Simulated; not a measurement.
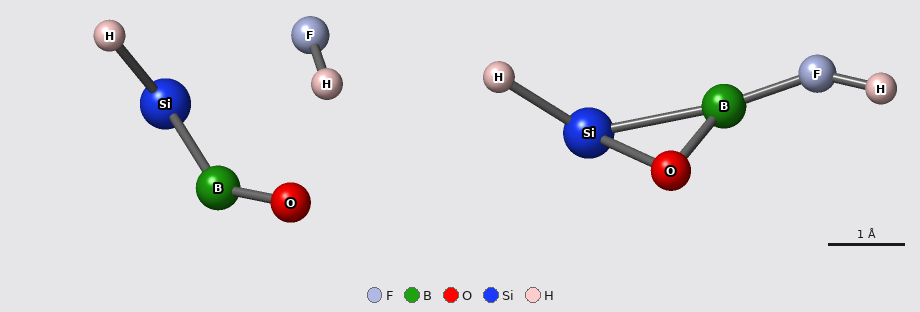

Two geometries of BSiH2OF, drawn at one scale. One is the start of a relaxation, the other its converged end. Style: ball-and-stick. Shown at a tilt.

Level of theory: RKS PBE-D4/def2-SVP. Set-up: force threshold 0.03 eV/Å; at most 250 steps.

### Which of the two is the end point?

The left one is the relaxed one. The B atom moves most after the best rigid fit: 1.34 Å. Largest moves by element: B 1.34 Å, H 1.24 Å, O 1.24 Å, F 0.92 Å, Si 0.81 Å. Some distances before and after: O–Si 1.751 → 3.132 Å, B–F 1.307 → 2.508 Å, F–Si 3.173 → 2.226 Å, B–Si 1.887 → 2.045 Å. Bonds break, among them: B–F (1.31 → 2.51 Å), O–Si (1.75 → 3.13 Å). Bond angles that change, for instance: O–B–Si 63.0° → 144.8°, B–Si–H 124.7° → 88.4°. Among other motions, groups turn about B–Si by about 175°. The energy falls by 385.8 kJ/mol in 25 accepted moves (27 points after the start). Largest force component: 6.6 eV/Å at the start, 0.0063 eV/Å at the end. The line search rejected the trial steps at points 12, 19 of the run, counted from 0.

Run time: the run behind this (6 atoms in its input) took 49 s on 2 threads of Intel Xeon Platinum 8175M. The command was `dft run in.yaml --threads 2 --pin off --events-out ev --progress --plain --max-ram 4352MiB`. The host was shared, and the program was a development build.
